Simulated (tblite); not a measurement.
# C4H7NOSi: saddle-point search

System: C4H7NOSi, SMILES N#C[C@@H]1CCO[SiH2]1.
Method: GFN2-xTB saddle search (eigenvector following) and harmonic vibrations, gas phase (tblite 0.8.0).

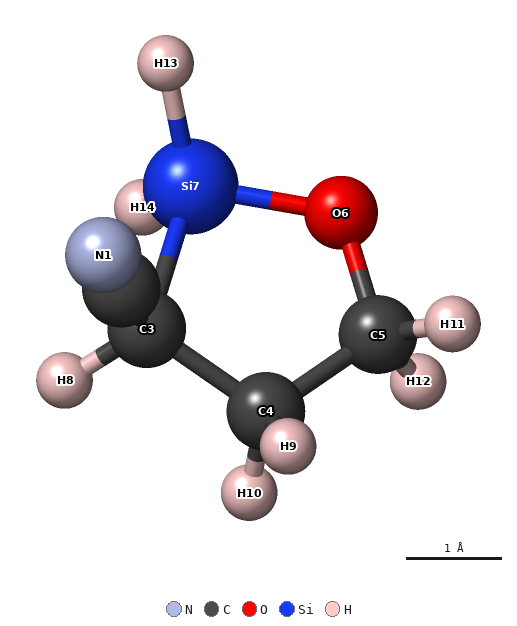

Fig. 1: The starting structure (ball-and-stick view, seen at a tilt; atoms are numbered from 1 in the order of the input).

Input
```
{"job": {"xc": "GFN2-xTB", "basis": "xTB", "kind": "saddle"}, "charge": 0, "multiplicity": 1}
N     -1.156708    -2.405951     1.503979
C     -1.028197    -1.575339     0.726481
C     -0.839296    -0.530243    -0.230380
C      0.586169    -0.574029    -0.811903
C      1.452252     0.534652    -0.172819
O      0.703144     1.341224     0.703369
Si    -0.912122     1.189988     0.637834
H     -1.587418    -0.655778    -1.014054
H      1.036211    -1.551246    -0.628488
H      0.543907    -0.422611    -1.890742
H      2.281765     0.112724     0.401018
H      1.867416     1.186351    -0.948945
H     -1.417094     1.192689     1.995516
H     -1.530029     2.157568    -0.270867
```

The first line tells a small driver script what to run in tblite; the rest is the geometry in Å.

Run on 1 CPU thread, shared host.

Launch command:
```bash
OMP_NUM_THREADS=1 python <driver script> task.json out
```

Output
```
step      E/eV     max force
  0    -567.63361   0.0516
  1    -567.63495   0.1444
  2    -567.63452   0.0437
  3    -567.63531   0.0671
  4    -567.63590   0.0561
  5    -567.63630   0.1775
  6    -567.63623   0.0271
  7    -567.63661   0.0384
  8    -567.63730   0.0424
  9    -567.63825   0.0436
 10    -567.63902   0.0954
 11    -567.63881   0.0083
 12    -567.63931   0.0141
 13    -567.63976   0.0146
 14    -567.64016   0.0145
 15    -567.64060   0.0228
 16    -567.64098   0.0141
 17    -567.64122   0.0432
 18    -567.64114   0.0052
 19    -567.64129   0.0136
 20    -567.64134   0.0179
 21    -567.64136   0.0000
lowest wavenumbers (cm-1): -127.7 46.2 145.0 202.4 405.1 447.3
```

Trajectory as extended XYZ (Å, eV, eV/Å), 12 frames, from step=0 to step=21
```
14
Properties=species:S:1:pos:R:3:forces:R:3 step=0 energy=-567.63361
N    -1.1567   -2.4060    1.5040   -0.0060  -0.0090   0.0060
C    -1.0282   -1.5753    0.7265   -0.0020   0.0010   0.0000
C    -0.8393   -0.5302   -0.2304   -0.0030  -0.0050  -0.0010
C     0.5862   -0.5740   -0.8119    0.0010   0.0060  -0.0020
C     1.4523    0.5347   -0.1728    0.0070  -0.0010   0.0000
O     0.7031    1.3412    0.7034   -0.0040   0.0310  -0.0410
Si   -0.9121    1.1900    0.6378    0.0020   0.0020  -0.0020
H    -1.5874   -0.6558   -1.0141   -0.0120   0.0030   0.0000
H     1.0362   -1.5512   -0.6285    0.0240   0.0150  -0.0190
H     0.5439   -0.4226   -1.8907   -0.0170   0.0090   0.0020
H     2.2818    0.1127    0.4010   -0.0230  -0.0060   0.0350
H     1.8674    1.1864   -0.9489    0.0410  -0.0290   0.0050
H    -1.4171    1.1927    1.9955    0.0180  -0.0020   0.0050
H    -1.5300    2.1576   -0.2709   -0.0270  -0.0130   0.0120
14
Properties=species:S:1:pos:R:3:forces:R:3 step=1 energy=-567.63495
N    -1.2418   -2.4284    1.4564    0.0240   0.1060  -0.0950
C    -1.0695   -1.5848    0.6998   -0.0110  -0.0740   0.0650
C    -0.8323   -0.5247   -0.2308   -0.0060  -0.0300   0.0090
C     0.6035   -0.5885   -0.7883    0.0160  -0.0100  -0.0190
C     1.4585    0.5563   -0.1966    0.0030  -0.0140  -0.0100
O     0.7077    1.3822    0.6593   -0.0520   0.0060  -0.0380
Si   -0.9055    1.1877    0.6546    0.0240   0.0200   0.0030
H    -1.5691   -0.6176   -1.0314    0.0130   0.0000   0.0170
H     1.0586   -1.5523   -0.5461   -0.0160   0.0540  -0.0240
H     0.5768   -0.4966   -1.8759   -0.0030   0.0040   0.0570
H     2.2989    0.1658    0.3849   -0.0280  -0.0030   0.0110
H     1.8589    1.1866   -0.9984    0.0230  -0.0330   0.0160
H    -1.3621    1.1650    2.0312    0.0200  -0.0030  -0.0190
H    -1.5828    2.1494   -0.2186   -0.0050  -0.0250   0.0260
14
Properties=species:S:1:pos:R:3:forces:R:3 step=3 energy=-567.63531
N    -1.2385   -2.4273    1.4586    0.0130   0.0490  -0.0440
C    -1.0672   -1.5849    0.7014   -0.0040  -0.0340   0.0310
C    -0.8324   -0.5258   -0.2301   -0.0020  -0.0130   0.0050
C     0.6025   -0.5872   -0.7896    0.0080  -0.0040  -0.0110
C     1.4580    0.5551   -0.1953    0.0030  -0.0080  -0.0040
O     0.7069    1.3805    0.6607   -0.0290   0.0140  -0.0330
Si   -0.9055    1.1874    0.6538    0.0110   0.0120   0.0000
H    -1.5699   -0.6202   -1.0294    0.0070   0.0000   0.0100
H     1.0587   -1.5508   -0.5522   -0.0090   0.0280  -0.0170
H     0.5737   -0.4912   -1.8760   -0.0040   0.0070   0.0290
H     2.2971    0.1627    0.3864   -0.0230  -0.0060   0.0180
H     1.8603    1.1859   -0.9954    0.0270  -0.0260   0.0090
H    -1.3643    1.1679    2.0291    0.0160  -0.0040  -0.0080
H    -1.5793    2.1480   -0.2219   -0.0150  -0.0140   0.0180
14
Properties=species:S:1:pos:R:3:forces:R:3 step=5 energy=-567.63630
N    -1.3462   -2.4494    1.3846    0.0360   0.1320  -0.1130
C    -1.1239   -1.5920    0.6568   -0.0170  -0.0910   0.0760
C    -0.8240   -0.5147   -0.2349   -0.0060  -0.0350   0.0070
C     0.6261   -0.6086   -0.7521    0.0200  -0.0160  -0.0250
C     1.4633    0.5832   -0.2312    0.0000  -0.0160  -0.0100
O     0.7059    1.4417    0.5861   -0.0780  -0.0200  -0.0300
Si   -0.8967    1.1846    0.6771    0.0410   0.0280   0.0080
H    -1.5390   -0.5637   -1.0598    0.0200   0.0000   0.0220
H     1.0799   -1.5477   -0.4227   -0.0310   0.0750  -0.0260
H     0.6281   -0.6043   -1.8447    0.0010   0.0000   0.0810
H     2.3143    0.2378    0.3641   -0.0240   0.0000  -0.0080
H     1.8484    1.1768   -1.0682    0.0040  -0.0270   0.0250
H    -1.2798    1.1160    2.0769    0.0160   0.0000  -0.0350
H    -1.6563    2.1400   -0.1319    0.0180  -0.0290   0.0290
14
Properties=species:S:1:pos:R:3:forces:R:3 step=7 energy=-567.63661
N    -1.3406   -2.4481    1.3848    0.0080   0.0280  -0.0250
C    -1.1217   -1.5914    0.6568   -0.0020  -0.0170   0.0140
C    -0.8248   -0.5148   -0.2353   -0.0010  -0.0100   0.0010
C     0.6248   -0.6078   -0.7523    0.0070  -0.0070  -0.0090
C     1.4619    0.5822   -0.2306    0.0010  -0.0060  -0.0040
O     0.7053    1.4368    0.5909   -0.0240   0.0020  -0.0180
Si   -0.8964    1.1842    0.6769    0.0100   0.0090   0.0010
H    -1.5397   -0.5646   -1.0593    0.0060   0.0000   0.0080
H     1.0778   -1.5454   -0.4229   -0.0110   0.0260  -0.0120
H     0.6276   -0.6037   -1.8432   -0.0010   0.0030   0.0280
H     2.3146    0.2356    0.3607   -0.0130  -0.0010   0.0060
H     1.8441    1.1784   -1.0661    0.0110  -0.0140   0.0070
H    -1.2838    1.1181    2.0742    0.0100  -0.0020  -0.0090
H    -1.6491    2.1404   -0.1347   -0.0020  -0.0090   0.0120
14
Properties=species:S:1:pos:R:3:forces:R:3 step=9 energy=-567.63825
N    -1.4061   -2.4594    1.3342    0.0060   0.0320  -0.0290
C    -1.1571   -1.5948    0.6253   -0.0030  -0.0180   0.0140
C    -0.8202   -0.5080   -0.2393   -0.0020  -0.0120   0.0000
C     0.6388   -0.6205   -0.7259    0.0090  -0.0090  -0.0090
C     1.4626    0.5992   -0.2545    0.0000  -0.0050  -0.0040
O     0.7003    1.4744    0.5398   -0.0310  -0.0090  -0.0120
Si   -0.8899    1.1811    0.6918    0.0170   0.0100   0.0040
H    -1.5174   -0.5284   -1.0799    0.0090   0.0010   0.0080
H     1.0885   -1.5365   -0.3362   -0.0130   0.0310  -0.0090
H     0.6631   -0.6775   -1.8152    0.0010  -0.0010   0.0350
H     2.3226    0.2839    0.3442   -0.0090   0.0020  -0.0040
H     1.8336    1.1696   -1.1127    0.0010  -0.0100   0.0080
H    -1.2267    1.0826    2.1017    0.0080  -0.0010  -0.0140
H    -1.6920    2.1344   -0.0732    0.0070  -0.0110   0.0130
14
Properties=species:S:1:pos:R:3:forces:R:3 step=11 energy=-567.63881
N    -1.4153   -2.4613    1.3250   -0.0020   0.0010  -0.0030
C    -1.1619   -1.5953    0.6200   -0.0010  -0.0010   0.0000
C    -0.8195   -0.5070   -0.2398    0.0000   0.0000   0.0000
C     0.6405   -0.6218   -0.7217    0.0010  -0.0010   0.0000
C     1.4622    0.6015   -0.2583    0.0000   0.0010  -0.0010
O     0.6972    1.4829    0.5260   -0.0040   0.0020  -0.0070
Si   -0.8888    1.1806    0.6939    0.0020   0.0010   0.0010
H    -1.5137   -0.5229   -1.0826    0.0010   0.0010   0.0000
H     1.0894   -1.5331   -0.3229    0.0000   0.0020   0.0020
H     0.6680   -0.6885   -1.8094    0.0010  -0.0020   0.0020
H     2.3204    0.2908    0.3450   -0.0020   0.0020   0.0020
H     1.8358    1.1650   -1.1196    0.0030  -0.0030  -0.0010
H    -1.2148    1.0758    2.1054    0.0040  -0.0020   0.0000
H    -1.6995    2.1331   -0.0611   -0.0030  -0.0010   0.0040
14
Properties=species:S:1:pos:R:3:forces:R:3 step=13 energy=-567.63976
N    -1.4310   -2.4648    1.3115   -0.0010   0.0020  -0.0040
C    -1.1697   -1.5964    0.6123   -0.0010  -0.0020   0.0010
C    -0.8180   -0.5053   -0.2398    0.0000   0.0000   0.0000
C     0.6433   -0.6235   -0.7166    0.0010   0.0000   0.0010
C     1.4629    0.6051   -0.2640    0.0010   0.0050   0.0020
O     0.6882    1.5088    0.4852   -0.0080  -0.0070  -0.0100
Si   -0.8879    1.1811    0.6959    0.0080   0.0040   0.0010
H    -1.5083   -0.5140   -1.0861    0.0010   0.0010   0.0000
H     1.0923   -1.5299   -0.3070    0.0000   0.0020   0.0010
H     0.6733   -0.7021   -1.8035    0.0010  -0.0010   0.0020
H     2.3075    0.3017    0.3623   -0.0060   0.0040  -0.0010
H     1.8568    1.1484   -1.1293    0.0000  -0.0040   0.0050
H    -1.1856    1.0610    2.1136    0.0040  -0.0010  -0.0030
H    -1.7238    2.1299   -0.0344    0.0010  -0.0030   0.0050
14
Properties=species:S:1:pos:R:3:forces:R:3 step=15 energy=-567.64060
N    -1.4520   -2.4694    1.2934    0.0000   0.0040  -0.0050
C    -1.1804   -1.5981    0.6018   -0.0010  -0.0030   0.0020
C    -0.8164   -0.5034   -0.2403   -0.0010  -0.0010   0.0010
C     0.6470   -0.6262   -0.7094    0.0010   0.0010   0.0010
C     1.4628    0.6102   -0.2715    0.0020   0.0090   0.0040
O     0.6762    1.5380    0.4354   -0.0120  -0.0160  -0.0110
Si   -0.8860    1.1811    0.6988    0.0130   0.0070   0.0010
H    -1.5010   -0.5026   -1.0915    0.0010   0.0010   0.0010
H     1.0962   -1.5254   -0.2843   -0.0010   0.0020   0.0000
H     0.6813   -0.7214   -1.7948    0.0000   0.0000   0.0030
H     2.2920    0.3183    0.3808   -0.0090   0.0060  -0.0050
H     1.8785    1.1296   -1.1411   -0.0020  -0.0050   0.0090
H    -1.1479    1.0429    2.1232    0.0040   0.0000  -0.0070
H    -1.7501    2.1264   -0.0004    0.0040  -0.0040   0.0050
14
Properties=species:S:1:pos:R:3:forces:R:3 step=17 energy=-567.64122
N    -1.4819   -2.4763    1.2672    0.0020   0.0090  -0.0070
C    -1.1958   -1.6010    0.5864   -0.0020  -0.0060   0.0050
C    -0.8145   -0.5016   -0.2412   -0.0010  -0.0010   0.0010
C     0.6520   -0.6301   -0.6987    0.0010   0.0010   0.0010
C     1.4611    0.6178   -0.2816    0.0020   0.0170   0.0080
O     0.6570    1.5755    0.3643   -0.0200  -0.0370  -0.0100
Si   -0.8826    1.1805    0.7025    0.0240   0.0150   0.0000
H    -1.4906   -0.4872   -1.0994    0.0020   0.0000   0.0020
H     1.1016   -1.5184   -0.2515   -0.0020   0.0040  -0.0020
H     0.6931   -0.7490   -1.7817    0.0000   0.0010   0.0050
H     2.2682    0.3443    0.4061   -0.0150   0.0090  -0.0120
H     1.9065    1.1045   -1.1555   -0.0060  -0.0060   0.0180
H    -1.0915    1.0186    2.1350    0.0050   0.0020  -0.0150
H    -1.7825    2.1223    0.0480    0.0100  -0.0080   0.0070
14
Properties=species:S:1:pos:R:3:forces:R:3 step=19 energy=-567.64129
N    -1.4819   -2.4763    1.2672    0.0000   0.0030  -0.0030
C    -1.1959   -1.6011    0.5863   -0.0010  -0.0020   0.0010
C    -0.8146   -0.5017   -0.2413    0.0000   0.0000   0.0000
C     0.6520   -0.6302   -0.6986    0.0000   0.0000   0.0000
C     1.4607    0.6179   -0.2815    0.0010   0.0050   0.0020
O     0.6569    1.5738    0.3657   -0.0070  -0.0110  -0.0040
Si   -0.8824    1.1803    0.7025    0.0080   0.0050   0.0000
H    -1.4906   -0.4874   -1.0995    0.0010   0.0000   0.0000
H     1.1015   -1.5183   -0.2512   -0.0010   0.0020   0.0000
H     0.6933   -0.7492   -1.7814    0.0000   0.0000   0.0020
H     2.2686    0.3448    0.4049   -0.0050   0.0030  -0.0030
H     1.9048    1.1055   -1.1551   -0.0020  -0.0020   0.0050
H    -1.0917    1.0193    2.1345    0.0020   0.0010  -0.0050
H    -1.7808    2.1224    0.0474    0.0030  -0.0030   0.0030
14
Properties=species:S:1:pos:R:3:forces:R:3 step=21 energy=-567.64136
N    -1.4919   -2.4790    1.2582    0.0000   0.0000   0.0000
C    -1.2010   -1.6024    0.5812    0.0000   0.0000   0.0000
C    -0.8142   -0.5015   -0.2416    0.0000   0.0000   0.0000
C     0.6535   -0.6314   -0.6952    0.0000   0.0000   0.0000
C     1.4595    0.6206   -0.2844    0.0000   0.0000   0.0000
O     0.6487    1.5859    0.3390    0.0000   0.0000   0.0000
Si   -0.8809    1.1801    0.7032    0.0000   0.0000   0.0000
H    -1.4873   -0.4827   -1.1020    0.0000   0.0000   0.0000
H     1.1035   -1.5157   -0.2410    0.0000   0.0000   0.0000
H     0.6969   -0.7576   -1.7771    0.0000   0.0000   0.0000
H     2.2579    0.3546    0.4154    0.0000   0.0000   0.0000
H     1.9156    1.0964   -1.1580    0.0000   0.0000   0.0000
H    -1.0693    1.0119    2.1376    0.0000   0.0000   0.0000
H    -1.7910    2.1210    0.0646    0.0000   0.0000   0.0000
```

Results in brief

- outcome: converged
- total energy: −567.6414 eV
- point group: C1
- wall time: 3 s
- peak memory: 0.19 GiB

Hardware: one thread of Arm Neoverse V2. The machine was shared with other jobs.
